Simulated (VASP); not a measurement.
# V under a change of volume

How do stress and energy of V follow a change of volume?

Method: PBEsol, no spin polarisation; plane waves and PAW (V_sv), in the first sound run; inputs show where later runs differ, in VASP 6.6.1.

## 1. The structure

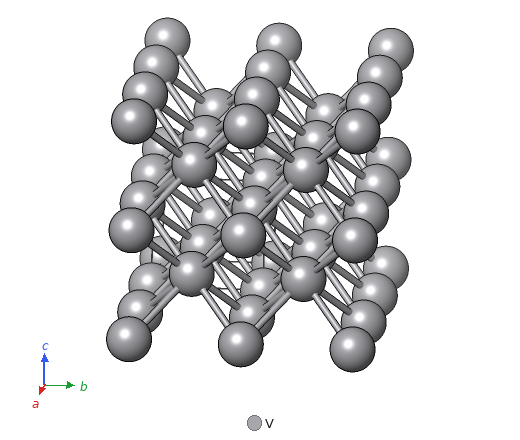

The starting structure, seen slightly off an axis (vanadium grey). 3×2×2 cells are drawn. This picture shows the conventional cell, with its axes. Some periodic images of atoms are drawn too.

Coordinates:

```cif
data_structure
_symmetry_space_group_name_H-M 'Im-3m'
_symmetry_Int_Tables_number 229
_cell_length_a 3.0200
_cell_length_b 3.0200
_cell_length_c 3.0200
_cell_angle_alpha 90.000
_cell_angle_beta 90.000
_cell_angle_gamma 90.000
_cell_volume 27.54
loop_
_atom_site_label
_atom_site_type_symbol
_atom_site_symmetry_multiplicity
_atom_site_Wyckoff_symbol
_atom_site_fract_x
_atom_site_fract_y
_atom_site_fract_z
_atom_site_occupancy
V1 V 2 a 0.00000 0.00000 0.00000 1
```

## 2. Relax the crystal, PBEsol

The series starts from the cell that this level prefers, so that zero strain is near zero stress.

This step took 2 runs in a row; the last is shown.

Level: PBEsol, no spin polarisation; plane waves and PAW (V_sv).

The input, INCAR:

```
SYSTEM = V
PREC = Accurate
ENCUT = 450
EDIFF = 1E-07
NELM = 120
ISMEAR = 1
SIGMA = 0.15
LREAL = .FALSE.
ALGO = Normal
GGA = PS
NBANDS = 12
LASPH = .TRUE.
LORBIT = 11
LWAVE = .FALSE.
LCHARG = .FALSE.
KPAR = 8
IBRION = 2
NSW = 40
ISIF = 3
EDIFFG = -0.005
POTIM = 0.4
```

The input, POSCAR:

```
V
1.0
   -1.4786221973      1.4786221973      1.4786221973
    1.4786221973     -1.4786221973      1.4786221973
    1.4786221973      1.4786221973     -1.4786221973
V
1
Direct
    0.0000000000      0.0000000000      0.0000000000
```

The input, KPOINTS:

```
Automatic mesh
0
Gamma
27 27 27
0 0 0
```

The projector-augmented-wave data sets are V_sv (PBE family, release 64).

Started as:

```bash
mpirun -np 8 vasp_std
```

Log:

```text
[banner, memory and clock lines left out]
running    8 mpi-ranks, on    1 nodes
[...]
|                                                                             |
|           W    W    AA    RRRRR   N    N  II  N    N   GGGG   !!!           |
|           W    W   A  A   R    R  NN   N  II  NN   N  G    G  !!!           |
|           W    W  A    A  R    R  N N  N  II  N N  N  G       !!!           |
|           W WW W  AAAAAA  RRRRR   N  N N  II  N  N N  G  GGG   !            |
|           WW  WW  A    A  R   R   N   NN  II  N   NN  G    G                |
|           W    W  A    A  R    R  N    N  II  N    N   GGGG   !!!           |
|                                                                             |
|     For optimal performance we recommend to set                             |
|       NCORE = 2 up to number-of-cores-per-socket                            |
|     NCORE specifies how many cores store one orbital (NPAR=cpu/NCORE).      |
|     This setting can greatly improve the performance of VASP for DFT.       |
[...]
DAV:   5    -0.963417359229E+01    0.11831E-06   -0.19186E-07 13260   0.621E-03    0.153E-03
DAV:   6    -0.963417338935E+01    0.20294E-06   -0.14330E-08  7032   0.193E-03    0.142E-04
DAV:   7    -0.963417341350E+01   -0.24153E-07   -0.94877E-10  6788   0.442E-04
   2 F= -.96341734E+01 E0= -.96342034E+01  d E =0.435011E-05
 trial-energy change:    0.000004  1 .order    0.000001   -0.000093    0.000095
 step:   0.4677(harm=  0.4955)  dis= 0.00000  next Energy=    -9.634199 (dE=-0.214E-04)
[...]
N       E                     dE             d eps       ncg     rms          rms(c)
DAV:   1    -0.963488631638E+01   -0.71293E-03   -0.10952E-02 13456   0.179E+00    0.298E-01
DAV:   2    -0.963420964725E+01    0.67667E-03   -0.16819E-03 13520   0.678E-01    0.591E-02
DAV:   3    -0.963420163026E+01    0.80170E-05   -0.86411E-06 14076   0.364E-02    0.331E-02
DAV:   4    -0.963419775320E+01    0.38771E-05   -0.58140E-06 14136   0.271E-02    0.192E-03
DAV:   5    -0.963419788930E+01   -0.13611E-06   -0.53632E-08  9436   0.340E-03    0.748E-04
DAV:   6    -0.963419797900E+01   -0.89697E-07   -0.67063E-09  6732   0.135E-03
   3 F= -.96341980E+01 E0= -.96342282E+01  d E =-.202154E-04
[...]
reached required accuracy - stopping structural energy minimisation
```

It took 12 s on 8 MPI ranks of Intel Xeon 6975P-C (Granite Rapids), shared host; peak memory 1.3 GiB.

The logs omit lines about the potential files and the build; timing stands in the text.

OUTCAR, selected parts (step 2):

```text
  Total       -0.0003184     -0.0003184     -0.0003184     -0.0000000      0.0000000     -0.0000000
  in kB       -0.0395055     -0.0395055     -0.0395055     -0.0000000      0.0000000     -0.0000000
  external PRESSURE =      -0.0395055 kB  Pullay stress =       0.0000000 kB

 POSITION                                       TOTAL-FORCE (eV/Angst)
 -----------------------------------------------------------------------------------
      0.00000     -0.00000      0.00000         0.000000     -0.000000      0.000000
 -----------------------------------------------------------------------------------
    total drift:                                0.000000      0.000000      0.000000

  FREE ENERGIE OF THE ION-ELECTRON SYSTEM (eV)
  ---------------------------------------------------
  free  energy   TOTEN  =        -9.6341979790 eV

  energy  without entropy=       -9.6342886283  energy(sigma->0) =       -9.63422820

 reached required accuracy - stopping structural energy minimisation

[... 3 further parts left out ...]
[key lines of the parts left out:]
E-fermi :  10.0937
```

Numbers from this step:

| Item | Value |
| --- | --- |
| energy(sigma→0) of the program | -9.6342 eV |
| stress, compression positive | xx, yy, zz 0.00, 0.00, 0.00 GPa |
| volume | 12.911 Å³ |
| ionic steps | 3 |

## 3. Relax at fixed volume, PBEsol

One member in full: the volume is scaled by 1.02, and the cell is held.

Level: PBEsol, no spin polarisation; plane waves and PAW (V_sv).

INCAR: that of step 2 with these lines changed.

```diff
@@ -15,7 +15,8 @@
 LCHARG = .FALSE.
-KPAR = 8
+KPAR = 2
 IBRION = 2
 NSW = 40
-ISIF = 3
-EDIFFG = -0.005
+ISIF = 2
+EDIFFG = -0.004
 POTIM = 0.4
+MAXMIX = 40
```

The input, POSCAR:

```
V
1.0
   -1.4876526150      1.4876526150      1.4876526150
    1.4876526150     -1.4876526150      1.4876526150
    1.4876526150      1.4876526150     -1.4876526150
V
1
Direct
    0.0000000000      0.0000000000      0.0000000000
```

KPOINTS is that of step 2.

Started as:

```bash
mpirun -np 2 vasp_std
```

Log:

```text
[banner, memory and clock lines left out]
running    2 mpi-ranks, on    1 nodes
[...]
[... a notice as in an earlier step ...]

 LDA part: xc-table for (Slater+PW92), standard interpolation
 POSCAR, INCAR and KPOINTS ok, starting setup
[...]
entering main loop
       N       E                     dE             d eps       ncg     rms          rms(c)
DAV:   1     0.809220942872E+02    0.80922E+02   -0.65382E+03 13532   0.108E+03
DAV:   2    -0.100280346422E+02   -0.90950E+02   -0.88256E+02 13724   0.311E+02
DAV:   3    -0.111622853930E+02   -0.11343E+01   -0.11321E+01 14944   0.405E+01
DAV:   4    -0.111677568933E+02   -0.54715E-02   -0.54714E-02 14396   0.297E+00
[...]
DAV:   9    -0.963232123204E+01   -0.45239E-04   -0.15773E-04 13788   0.188E-01    0.454E-02
DAV:  10    -0.963232727298E+01   -0.60409E-05   -0.70549E-06 14552   0.406E-02    0.431E-03
DAV:  11    -0.963232735512E+01   -0.82138E-07   -0.75230E-07 14048   0.144E-02
   1 F= -.96323274E+01 E0= -.96323608E+01  d E =-.963233E+01
[...]
reached required accuracy - stopping structural energy minimisation
```

The job ended after 15 s (2 MPI ranks; peak memory 0.32 GiB).

Parts of OUTCAR (step 3):

```text
  Total       -0.3165995     -0.3165995     -0.3165995      0.0000000      0.0000000      0.0000000
  in kB      -38.5173392    -38.5173392    -38.5173392      0.0000000      0.0000000      0.0000000
  external PRESSURE =     -38.5173392 kB  Pullay stress =       0.0000000 kB

 POSITION                                       TOTAL-FORCE (eV/Angst)
 -----------------------------------------------------------------------------------
      0.00000      0.00000      0.00000         0.000000      0.000000     -0.000000
 -----------------------------------------------------------------------------------
    total drift:                                0.000000      0.000000      0.000000

  FREE ENERGIE OF THE ION-ELECTRON SYSTEM (eV)
  ---------------------------------------------------
  free  energy   TOTEN  =        -9.6323273551 eV

  energy  without entropy=       -9.6324278097  energy(sigma->0) =       -9.63236084

[... 2 parts as in an earlier step ...]

[... 2 further parts left out ...]
[key lines of the parts left out:]
E-fermi :   9.8402
```

Numbers from this step:

```
energy(sigma→0) of the program : -9.6324 eV
stress, compression positive   : xx, yy, zz -3.85, -3.85, -3.85 GPa
ionic steps                    : 1
```

## 4. The whole series

The other members went through these steps as far as the tables show, with the same cutoff and, step by step, the same mesh; 9 runs are not shown. The session took 0.15 core hours (wall time by ranks) on a shared machine.

| volume over the relaxed volume | volume (Å³/atom) | pressure (GPa) | energy above the unstrained row (meV/atom) |
| --- | --- | --- | --- |
| 0.940 | 12.136 | 13.881 | 36.218 |
| 0.960 | 12.395 | 8.777 | 16.518 |
| 0.980 | 12.653 | 4.150 | 4.679 |
| 0.990 | 12.782 | 2.002 | 1.482 |
| 1 | 12.911 | -0.045 | 0.000 |
| 1.010 | 13.040 | ? | ? |
| 1.020 | 13.169 | -3.852 | 1.771 |
| 1.040 | 13.428 | -7.281 | 9.432 |
| 1.060 | 13.686 | -10.419 | 22.424 |

## 5. A fit to the known rows

Fitting a cubic to the 8 known rows (u: logarithm of the volume ratio) gives pressure = − 368.2 u³ + 390.3 u² − 199.5 u − 0.04375 in GPa; the residuals are 0.0045 GPa r.m.s.

At u = 0.009950 this predicts -1.991 GPa.

## 6. The withheld row

The calculation gives -1.994 GPa, so the prediction is 0.003 GPa too high.

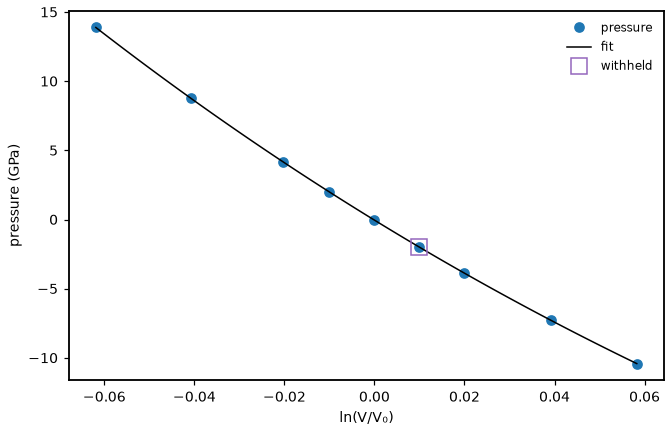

The rows, the fit and the withheld row.

A cubic of the pressure in ln(V/V₀) through all rows has the slope −B at V₀: B = 200 GPa, and its curvature gives B′ = 3.9.

## 7. Summary of results

```yaml
error_of_the_predicted_pressure: 0.003 GPa
bulk_modulus: 200 GPa
```

**Reading.** The slope of the energy gives 0.84 GPa at the relaxed volume where the pressure column has -0.04 GPa, a mark of the finite basis or of the smearing. These are static values: temperature and zero-point motion are left out. In a metal the slopes also depend on mesh and smearing, which were held through the series.

[Lines on the potential files, build, host, timing and source positions are cut from VASP's logs without a mark.]

[Logs are printed without paths, hosts, clocks, repeated set-up lines and the standing remarks that a program may print on its own settings, such as how far it seeks lower states.]

[Hosts, paths, dates, database ids (printed as entryN), source tags and the programs' standing remarks are cut or masked in the printed files.]

[In band tables of VASP the shares of atoms and orbitals are scaled to a sum of 1 inside the atoms' spheres.]
